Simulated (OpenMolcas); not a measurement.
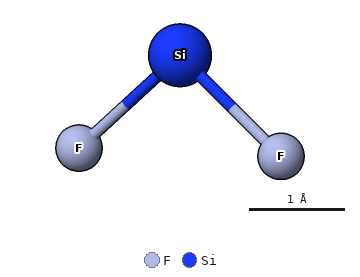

**Figure 1.** The starting structure (ball-and-stick view, seen at an oblique angle). Bond lengths as drawn: F–Si 1.60 Å.

# SiF2: geometry relaxation (part 1 of 4)

System: SiF2.
Method: CASSCF/ANO-L-VDZP (OpenMolcas 26.06).

The geometry comes from this level: PBE0-D4/def2-TZVP.

Input:
```
&GATEWAY
XBAS
F.ANO-L-VDZP
Si.ANO-L-VDZP
End of Basis
ZMAT
F1
Si2 1 1.601509
F3 2 1.601517 1 100.60967
End of ZMAT
RICD
>>> COPY $CurrDir/step2.RasOrb $Project.RasOrb
>>> EXPORT MOLCAS_MAXITER=40
>>> Do While
&SEWARD
&RASSCF
FileOrb=$Project.RasOrb
Spin=1
Nactel=4 0 0
Inactive=14
Ras2=4
OrbListing=Nothing
&SLAPAF
>>> EndDo
```

Run on 1 thread of Intel Xeon @ 2.50GHz (Skylake/Cascade Lake), 176 GiB of memory available, shared host.

Launched with:
```bash
export MOLCAS_MEM=1860
pymolcas step12.input > step12.log
```

The program's output:
```
--- Start Module: gateway ---

                                              &GATEWAY

                       available to each process: 1.9 GB of memory, 1 thread

++    Symmetry information:
      ---------------------

                    Character Table for C1

                             E
                    a        1  x, y, xy, Rz, z, xz, Ry, yz, Rx, I
--

++    Basis set information:
      ----------------------

      Basis set label: F.ANO-L...3S2P1D.

      Electronic valence basis set:
      ------------------
      Associated Effective Charge   9.000000 au
      Associated Actual Charge      9.000000 au
      Nuclear Model: Point charge

      Shell  nPrim  nBasis  Cartesian Spherical Contaminant
         s      14       3        X
         p       9       2        X
         d       4       1                 X

      Basis set label: SI.ANO-L...4S3P1D.

      Electronic valence basis set:
      ------------------
      Associated Effective Charge  14.000000 au
      Associated Actual Charge     14.000000 au
      Nuclear Model: Point charge

      Shell  nPrim  nBasis  Cartesian Spherical Contaminant
         s      17       4        X
         p      12       3        X
         d       5       1                 X

      Basis set label: F.ANO-L...3S2P1D.

      Electronic valence basis set:
      ------------------
      Associated Effective Charge   9.000000 au
      Associated Actual Charge      9.000000 au
      Nuclear Model: Point charge

      Shell  nPrim  nBasis  Cartesian Spherical Contaminant
         s      14       3        X
         p       9       2        X
         d       4       1                 X
--

++    Molecular structure info:
      -------------------------

                    ************************************************
                    **** Cartesian Coordinates / bohr, angstrom ****
                    ************************************************

     Center  Label                x              y              z                     x              y              z
        1      F1               0.000000       0.000000       0.000000              0.000000       0.000000       0.000000
        2      SI2              0.000000       0.000000       3.026413              0.000000       0.000000       1.601509
        3      F3               2.974690       0.000000       3.583631              1.574138       0.000000       1.896376

                    ***************************************
                    *    InterNuclear Distances / bohr    *
                    ***************************************

               1 F1            2 SI2           3 F3
    1 F1       0.000000
    2 SI2      3.026413        0.000000
    3 F3       4.657380        3.026429        0.000000

                    *******************************************
                    *    InterNuclear Distances / angstrom    *
                    *******************************************

               1 F1            2 SI2           3 F3
    1 F1       0.000000
    2 SI2      1.601509        0.000000
    3 F3       2.464579        1.601517        0.000000
--

            Nuclear Potential Energy            100.65842358 au

--- Stop Module: gateway /rc=_RC_ALL_IS_WELL_ ---
--- Module gateway spent 1 second ---

>>> COPY step2.RasOrb step12.RasOrb

>>> EXPORT MOLCAS_MAXITER = 40

--- Start Module: seward ---

                                              &SEWARD

                       available to each process: 1.9 GB of memory, 1 thread

               SEWARD will generate:
                  Multipole Moment integrals up to order  2
                  Kinetic Energy integrals
                  Nuclear Attraction integrals (point charge)
                  One-Electron Hamiltonian integrals
                  Velocity integrals
                  Orbital angular momentum around (  0.8566   0.0000   2.3154 )
                  Velocity quadrupole around (  0.8566   0.0000   2.3154 )
                  RI decomposed two-electron repulsion integrals stored Cholesky style
                   - acCD auxiliary basis
                   - CD Threshold:   1.00E-04

                   Integrals are discarded if absolute value <: 1.00E-14
                   Integral cutoff threshold is set to       <: 1.00E-16

            Nuclear Potential Energy            100.65842358 au

      Basis set specifications :
      Symmetry species         a
      Basis functions           46

--- Stop Module: seward /rc=_RC_ALL_IS_WELL_ ---
--- Module seward spent 1 second ---

--- Start Module: rasscf ---

                                              &RASSCF

                       available to each process: 1.9 GB of memory, 1 thread

      Header of the ONEINT file:
      --------------------------

      OrdInt status: non-squared

      Cartesian coordinates in angstrom:
      -----------------------------------------------------
      No.  Label        X            Y            Z
      -----------------------------------------------------
       1   F1         0.00000000   0.00000000   0.00000000
       2   SI2        0.00000000   0.00000000   1.60150900
       3   F3         1.57413793   0.00000000   1.89637589
      -----------------------------------------------------
      Nuclear repulsion energy =  100.65842358

++    Wave function specifications:
      -----------------------------

      Number of closed shell electrons          28
      Number of electrons in active shells       4
      Max number of holes in RAS1 space          0
      Max nr of electrons in RAS3 space          0
      Number of inactive orbitals               14
      Number of active orbitals                  4
      Number of secondary orbitals              28
      Spin quantum number                      0.0
      State symmetry                             1
--

++    Orbital specifications:
      -----------------------

      Symmetry species                           1
                                                 a
      Frozen orbitals                            0
      Inactive orbitals                         14
      Active orbitals                            4
      RAS1 orbitals                              0
      RAS2 orbitals                              4
      RAS3 orbitals                              0
      Secondary orbitals                        28
      Deleted orbitals                           0
      Number of basis functions                 46
--

++    CI expansion specifications:
      ----------------------------

      Number of CSFs                            20
      Number of spin combinations               21
      Number of determinants                    36
      Number of root(s) required                 1
      Root chosen for geometry opt.              1
      CI root used                               1

      highest root included in the CI            1
      max. size of the explicit Hamiltonian     20
--

++    Optimization specifications:
      ----------------------------

      RASSCF algorithm: LK RI/DF
      Maximum number of macro iterations       200
      Maximum number of SX iterations          100
      Threshold for RASSCF energy            1.000E-08
      Threshold for max MO rotation          1.000E-01
      Threshold for max BLB element          1.000E-04
      Level shift parameter                  5.000E-01
      Make Quasi-Newton update
--

      The MO-coefficients are taken from the file:
      step12.RasOrb
      Title: RASSCF average (pseudo-natural) orbitals

      Total molecular charge    0.00

      ************************************************************************************************************************
      *                                            Wave function control section                                             *
      ************************************************************************************************************************

                                         RASSCF iterations: Energy and convergence statistics
                                         ----------------------------------------------------

          iter iter root      energy       change     param      element    value   shift minimum  type update hh:mm:ss
 Nr of preliminary CI iterations:   1
        1   1    3    1  -487.99703406    0.00E+00  -1.33E-05   14  30 1 -2.31E-06   0.01   0.00    SX    NO    0:00:00
        2   1    3    1  -487.99703406   -1.52E-11  -1.18E-05   15  31 1  1.47E-06   0.01   0.00    SX    NO    0:00:00
        3   1    3    1  -487.99703406   -2.61E-12  -1.07E-05   14  30 1 -8.84E-07   0.01   0.00    SX    NO    0:00:00
        4   1    3    1  -487.99703406   -1.14E-12  -9.25E-06   13  34 1  6.28E-07   0.01   0.00    SX    NO    0:00:00
      Convergence after  4 iterations
        5   1    3    1  -487.99703406   -1.02E-12  -9.25E-06   13  34 1 -4.15E-07   0.01   0.00    SX    NO    0:00:00

      ************************************************************************************************************************
                                                      Wave function printout:
                       occupation of active orbitals, and spin coupling of open shells (u,d: Spin up or down)
      ************************************************************************************************************************

      Note: transformation to natural orbitals
      has been made, which may change the order of the CSFs.

      printout of CI-coefficients larger than  0.05 for root  1
      energy=    -487.997034
      conf/sym  1111     Coeff  Weight
             1  2200  -0.97478 0.95020
             6  2020   0.19508 0.03806
             8  2002   0.10720 0.01149

      Natural orbitals and occupation numbers for root  1
      sym 1:   1.999508   1.900864   0.076154   0.023474

      ************************************************************************************************************************
      *                                                    Final results                                                     *
      ************************************************************************************************************************

++    Final optimization conditions:
      ------------------------------

      Average CI energy                            -487.99703406
      RASSCF energy for state  1                   -487.99703406
      Super-CI energy                                -0.00000000
      RASSCF energy change                           -0.00000000
      Max change in MO coefficients               5.313E-06
      Max non-diagonal density matrix element    -9.254E-06
      Maximum BLB matrix element                 -4.150E-07
      (orbital pair  13,  34 in symmetry   1)
      Norm of electronic gradient            1.456E-06
--

      Final state energy(ies):
      ------------------------

::    RASSCF root number  1 Total energy:   -487.99703406
      Von Neumann Entropy (Root   1) =  0.32486

      Mulliken population analysis for root number:  1
      -----------------------------------------------

++    Molecular charges:
      ------------------

      Mulliken charges per centre
      ---------------------------

                F1      SI2     F3
      Total    9.5117 12.9766  9.5117

      N-E     -0.5117  1.0234 -0.5117

      Total electronic charge=   32.000000

      Total            charge=   -0.000000
--

      Expectation values of various properties for root number:  1
      -----------------------------------------------------------

++    Molecular properties:
      ---------------------

      Charge (e):
                      =   -0.0000
      Dipole Moment (debye):
      Origin of the operator (angstrom)=    0.4533    0.0000    1.2252
                   X= -1.4134E+00               Y= -4.0070E-13               Z=  1.1732E+00           Total=  1.8368E+00
      Quadrupole Moment (debye*angstrom):
      Origin of the operator (angstrom)=    0.4533    0.0000    1.2252
                  XX= -2.5247E+01              XY=  3.7266E-13              XZ= -1.1936E+00              YY= -2.0521E+01
                  YZ= -2.7773E-13              ZZ= -2.5694E+01
      In traceless form (debye*angstrom)
                  XX= -2.1395E+00              XY=  5.5898E-13              XZ= -1.7904E+00              YY=  4.9497E+00
                  YZ= -4.1659E-13              ZZ= -2.8102E+00
--

      LoProp population analysis for root number:  1
      -----------------------------------------------

++    LoProp analysis:
      ----------------

++    Static properties:
      ------------------

      LoProp Charges per center

                   F1       SI2      F3
      Nuclear      9.0000  14.0000   9.0000
      Electronic  -9.5543 -12.8915  -9.5543

      Total       -0.5543   1.1085  -0.5543
--

      Natural Bond Order analysis for root number:  1

++    Natural Bond Order analysis
      ---------------------------
      Based on LoProp computed density
      -------------------------------------------------------------------------------------
      Atom A       Atom B       Bond Order
      -------------------------------------------------------------------------------------
      NBO located      1.000 non-bonded electrons on atom F1
      NBO located      0.986 non-bonded electrons on atom F1
      NBO located      0.994 non-bonded electrons on atom F1
      NBO located      0.989 non-bonded electrons on atom SI2
      NBO located      1.000 non-bonded electrons on atom SI2
      NBO located      0.997 non-bonded electrons on atom SI2
      NBO located      0.998 non-bonded electrons on atom SI2
      NBO located      0.999 non-bonded electrons on atom SI2
      NBO located      1.000 non-bonded electrons on atom F3
      NBO located      0.994 non-bonded electrons on atom F3
      NBO located      0.994 non-bonded electrons on atom F3
      The remaining    5.287 electrons are to be considered as diffuse
--

--

      Average orbitals are written to the RASORB file
      Natural orbitals for root   1 are written to the RASORB.1 file
      Spin density orbitals for root   1 are written to the SPDORB.1 file

--- Stop Module: rasscf /rc=_RC_ALL_IS_WELL_ ---
--- Module rasscf spent 1 second ---

--- Start Module: slapaf ---

                                              &SLAPAF

                       available to each process: 1.9 GB of memory, 1 thread

--- Stop Module: slapaf /rc=_RC_INVOKED_OTHER_MODULE_ ---

--- Start Module: alaska ---

                                              &ALASKA

                       available to each process: 1.9 GB of memory, 1 thread

                     Threshold for contributions to the gradient: 1.000E-07

                    ********************************************
                    * Symmetry Adapted Cartesian Displacements *
                    ********************************************

           Irreducible representation : a
           Basis function(s) of irrep: x, y, xy, Rz, z, xz, Ry, yz, Rx, I
```

Cost: the OpenMolcas run behind this (3 atoms in its input) took 25 s of wall time on one thread of Intel Xeon Platinum 8259CL (Skylake/Cascade Lake). The machine was shared with other jobs, which can slow a run.
